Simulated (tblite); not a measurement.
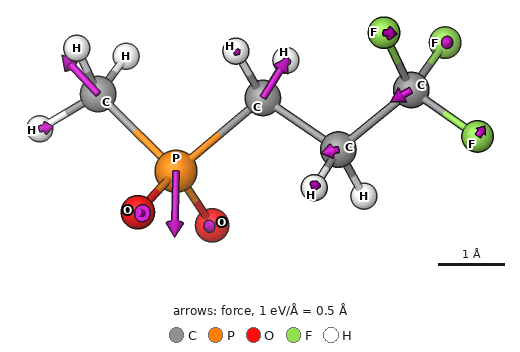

Starting geometry of C4H7F3O2P (charge −1) with the computed forces as purple arrows. Style: ball-and-stick. Shown at a tilt.

Method: GFN2-xTB geometry optimisation, gas phase in tblite. 

Q: Is this structure relaxed? If not, where do the atoms go?

A: It isn't relaxed: the largest force vector, on the P atom, is 2.18 eV/Å. The final displacements have little in common with the starting forces (cosine between the two patterns 0.22). The largest move after the best rigid fit is that of an F atom, 0.16 Å. Largest moves by element: F 0.16 Å, C 0.15 Å, H 0.15 Å, O 0.11 Å, P 0.05 Å. Near-neighbour distances that change, for instance: C–P 1.795 → 1.862 Å, C–P 1.822 → 1.888 Å, O–P 1.509 → 1.489 Å, C–H 1.104 → 1.089 Å. Among the angles between lasting bonds that change: P–C–C 110.7° → 102.2°, P–C–H 110.0° → 106.6°, P–C–H 108.0° → 111.3°. After 41 geometry steps the energy has fallen by 19.5 kJ/mol.

Run time: the GFN2-xTB geometry optimisation behind this (17 atoms in its input) took 0.26 s on one thread of Arm Neoverse V2, with a peak memory of 0.18 GiB. The host was shared with other jobs, which can slow a run.
